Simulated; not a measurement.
## Electronic structure of CH16O2Si5 in real space

Input file:

```
crystal:
  periodic: [false, false, false]
  atoms:
    - {symbol: Si, position_ang: [-1.034425, -0.061084, -2.015448]}
    - {symbol: O, position_ang: [-2.317018, 0.713724, -0.997563]}
    - {symbol: C, position_ang: [-2.972098, 1.926201, -1.332496]}
    - {symbol: H, position_ang: [-1.599140, 0.577716, -0.150591]}
    - {symbol: O, position_ang: [-0.490215, -0.070932, -0.114968]}
    - {symbol: Si, position_ang: [0.835878, -0.479286, 0.769022]}
    - {symbol: Si, position_ang: [2.389236, -1.688120, -0.511029]}
    - {symbol: Si, position_ang: [1.920681, 1.435128, 1.586045]}
    - {symbol: Si, position_ang: [0.233333, -1.810468, 2.603910]}
    - {symbol: H, position_ang: [-0.929732, -1.540283, -2.037251]}
    - {symbol: H, position_ang: [-1.858251, 0.199652, -3.256279]}
    - {symbol: H, position_ang: [0.193102, 0.714444, -2.337016]}
    - {symbol: H, position_ang: [-2.318472, 2.782806, -1.152081]}
    - {symbol: H, position_ang: [-3.874769, 2.012471, -0.728425]}
    - {symbol: H, position_ang: [-3.238202, 1.887563, -2.389445]}
    - {symbol: H, position_ang: [1.820442, -2.970694, -1.008070]}
    - {symbol: H, position_ang: [3.550852, -1.996634, 0.369834]}
    - {symbol: H, position_ang: [2.879005, -0.903038, -1.677160]}
    - {symbol: H, position_ang: [3.060944, 1.037627, 2.457417]}
    - {symbol: H, position_ang: [0.983040, 2.266974, 2.393227]}
    - {symbol: H, position_ang: [2.444056, 2.280552, 0.476990]}
    - {symbol: H, position_ang: [-0.402544, -3.082301, 2.162351]}
    - {symbol: H, position_ang: [-0.725881, -1.094076, 3.491129]}
    - {symbol: H, position_ang: [1.450075, -2.137942, 3.397998]}
basis:
  gaussian: {orbitals: def2-TZVPP}
hamiltonian: {xc: pbe0, dispersion: d4}
output: {orbitals: {seedname: orbitals}}
```

Command:

```sh
dft run in.yaml --threads 4 --pin off --events-out ev --progress --plain --max-ram 41984MiB --backend cuda --devices 0, --max-vram 37GiB
```

A transition-state structure; geometry: PBE0-D4/def2-TZVP.

Method: RKS PBE0-D4/def2-TZVPP.

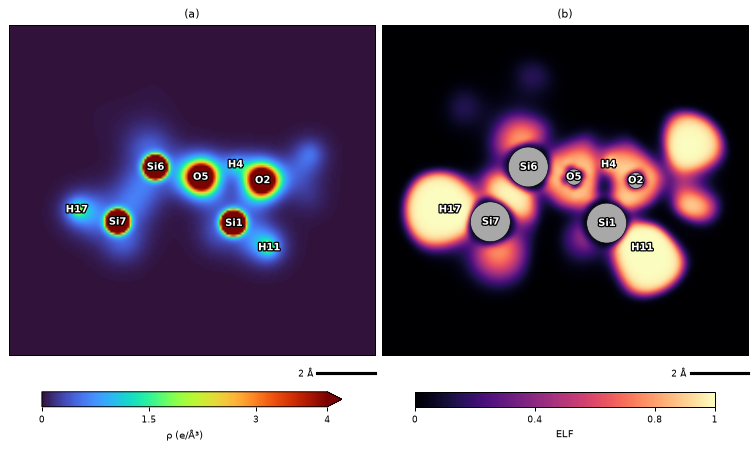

Figure 1. (a) electron density; (b) ELF on the plane of atoms O2, Si1 and O5. Grey discs cover the atomic cores in the ELF map.

Describe what can be read from this map.

Atoms in the plane: Si, O and H.
Si–O (1.65 Å): ρ is about 1.1 e/Å³ halfway; the ELF peaks at about 0.85 between the atoms: a shared but strongly polarised pair.
Si–Si (2.35 Å): the density is about 0.63 e/Å³ at the midpoint; the ELF peaks at about 1 between the atoms, as expected for a shared electron pair.
Si–O (1.81 Å): ρ at the midpoint is about 0.82 e/Å³; the ELF peaks at about 0.90 between the atoms (a polar covalent bond).
O–H (1.12 Å): ρ at the midpoint is about 2.8 e/Å³; the ELF peaks at about 0.90 between the atoms.
Si–H (1.51 Å): the density is about 0.79 e/Å³ at the midpoint; the ELF climbs to about 1 towards the hydrogen, as it does in any bond to H.

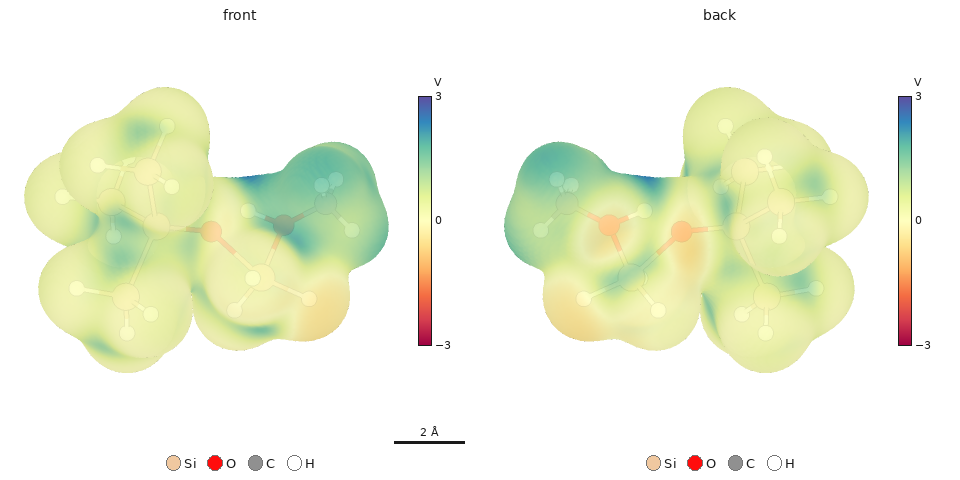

Figure 2. The molecular electrostatic potential painted on the density surface at 0.004 e/bohr³, seen from the front and from behind; red is negative and blue positive.

Where is the surface potential most negative and most positive?

The most negative region (about −0.5 V, or −12 kcal/mol for a unit charge) lies over O5 and H11, the most positive (about +2.2 V, or +51 kcal/mol for a unit charge) over H4.

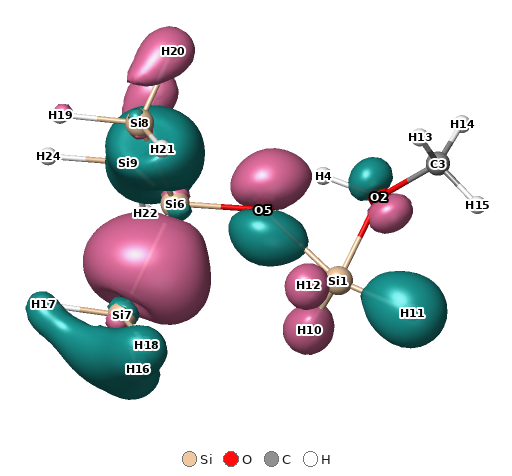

Figure 3. The HOMO−1 at ±0.1 Å⁻³ᐟ² (teal and pink are the two phases), seen across its widest extent.

Where does this orbital lie, and at what energy?

By Hirshfeld shares it lies mainly on Si7 (about 25 %), Si6 (about 20 %), O5 (about 10 %), Si8 (about 10 %) and Si9 (about 5 %). Its energy is −7.32 eV.

Timing: the PBE0-D4/def2-TZVPP run behind this (24 atoms in its input) needed 2.5 s of wall time on one NVIDIA H100 GPU, with 4 threads of AMD EPYC 7R13. The host and GPU were shared, so the time is rough. The program was a development build.
